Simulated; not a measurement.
# Single-point calculation, with input and output: C₃H₆S₂

System: C₃H₆S₂ (1,3-dithiolane), SMILES C1CSCS1.
Method: SVWN5/def2-SVP, RKS.

The geometry comes from this level: PBE0-D4/def2-TZVP.

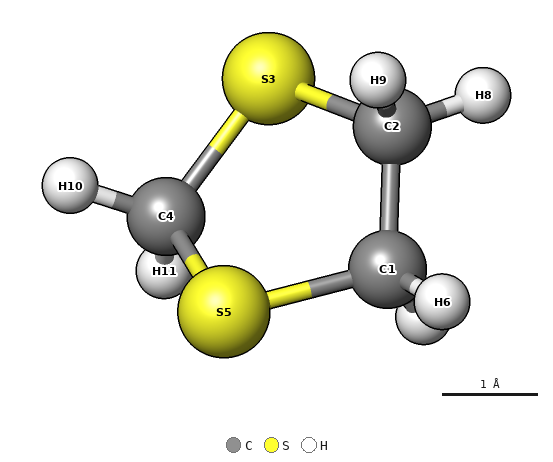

The structure (ball-and-stick view, seen at a tilt; atoms are numbered from 1 in the order of the input).

## The input
```yaml
crystal:
  periodic: [false, false, false]
  atoms:
    - {symbol: C, position_ang: [-0.884140, 0.667400, 0.338740]}
    - {symbol: C, position_ang: [-0.052770, -0.244590, 1.214210]}
    - {symbol: S, position_ang: [0.856960, -1.389600, 0.143020]}
    - {symbol: C, position_ang: [0.834790, -0.363800, -1.362210]}
    - {symbol: S, position_ang: [0.194950, 1.270030, -0.970780]}
    - {symbol: H, position_ang: [-1.248450, 1.536470, 0.891130]}
    - {symbol: H, position_ang: [-1.738290, 0.135820, -0.086800]}
    - {symbol: H, position_ang: [-0.681680, -0.845980, 1.875110]}
    - {symbol: H, position_ang: [0.648260, 0.334130, 1.817040]}
    - {symbol: H, position_ang: [1.849710, -0.244340, -1.742040]}
    - {symbol: H, position_ang: [0.220690, -0.855530, -2.117420]}
basis:
  gaussian:
    orbitals: def2-SVP
total_charge: 0
magnetization:
  spin_polarized: false
  initial_magnetization: 0
hamiltonian:
  xc: {name: SVWN5}
accuracy: high
output:
  orbitals: {seedname: orbitals}
```

Hardware: 1 thread of Arm Neoverse V1, 24 GiB of memory available, shared host.

Run as:
```bash
dft run input.yaml --threads 1 --pin off --max-ram 3480MiB --events-out events.jsonl --progress --plain --runs-dir runs
```

## Log
```
Functional definition: SVWN5
  name "SVWN5"
  exchange = slater_x
  correlation = vwn5_c
2572 factors; integrals over basis functions are off by at most 4.0e-9 eV
mean field evaluation 1: about -24754.8732 eV, gradient 6.7e1 eV
mean field evaluation 2: about -24730.4062 eV, gradient 1.1e2 eV
mean field evaluation 4: about -24766.0819 eV, gradient 4.0e0 eV
mean field evaluation 8: about -24766.1227 eV, gradient 2.2e-1 eV
mean field evaluation 16: about -24766.1228 eV, gradient 4.0e-5 eV
mean field -24766.12279826 eV, -910.1382257549 hartree, gradient 4.2e-8 eV, S^2 0.000000; 0 other end points of the search recorded, 0 dependent functions left out
reference -24766.12280134 eV, -910.1382258683 hartree; 28, 28 occupied and 80, 80 virtual orbitals, 2572 factors
Total energy: -24766.12280134 eV, -910.1382258683 hartree
```

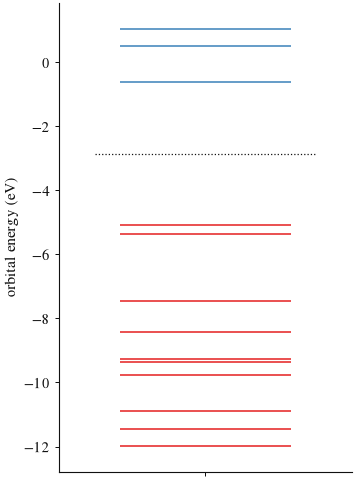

Orbital energies near the frontier; the dotted line parts filled from empty levels, and levels within 0.02 eV of each other stand side by side. Highest filled −5.08 eV, lowest empty −0.63 eV, 4.45 eV apart.

## Summary

```tsv
quantity	value
outcome	converged
total energy	−910.138226 hartree
basis functions	108
SCF solution under orbital rotations	stable
HOMO	−5.08 eV
LUMO	−0.63 eV
wall time	8.1 s
peak memory	0.33 GiB
```
